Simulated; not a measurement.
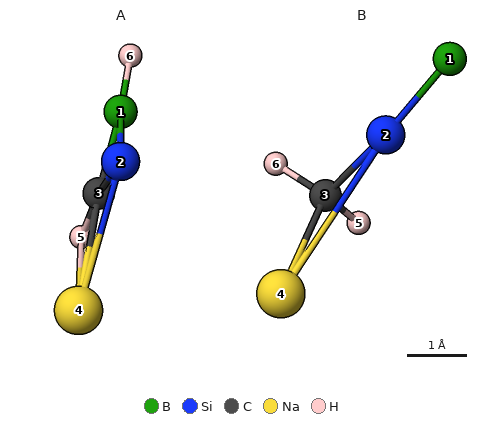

Two geometries of CH$_{2}$BNaSi, drawn at one scale. One is the start of a relaxation, the other its converged end. Style: ball-and-stick. Shown from a free direction.

All numbers below come from RKS PBE0-D4/def2-TZVP. (force threshold 0.005 eV/Å; at most 200 steps)

> Which of the two is the end point?

Structure A is the relaxed one. The atom that moves furthest after the best rigid fit is H6 (2.47 Å). Largest moves by element: H 2.47 Å, B 2.31 Å, Si 1.04 Å, Na 0.74 Å, C 0.33 Å. Among the contacts that change: B1–H6 4.078 → 1.189 Å, B1–C3 3.582 → 1.447 Å, Na4–H6 2.944 → 4.939 Å, C3–H6 1.103 → 2.519 Å. New bonds form, among them: B1–C3 (3.58 → 1.45 Å), B1–H6 (4.08 → 1.19 Å). Bonds break, among them: C3–H6 (1.10 → 2.52 Å). Bond angles that change, for instance: B1–Si2–C3 162.3° → 45.0°, B1–Si2–Na4 152.9° → 109.2°, Si2–C3–H5 113.3° → 152.8°. The energy falls by 109.8 kcal/mol in 30 geometry steps. The largest force component goes from 3.1 to 0.0044 eV/Å.

Time and hardware: a run of the PBE0-D4/def2-TZVP relaxation behind this (6 atoms in its input) needed 3 min of wall time on 2 threads of Intel Xeon Platinum 8259CL. Launch command: `dft run in.yaml --threads 2 --pin off --events-out ev --progress --plain --max-ram 4352MiB`. The host was shared, so the time is rough. The program was a development build.
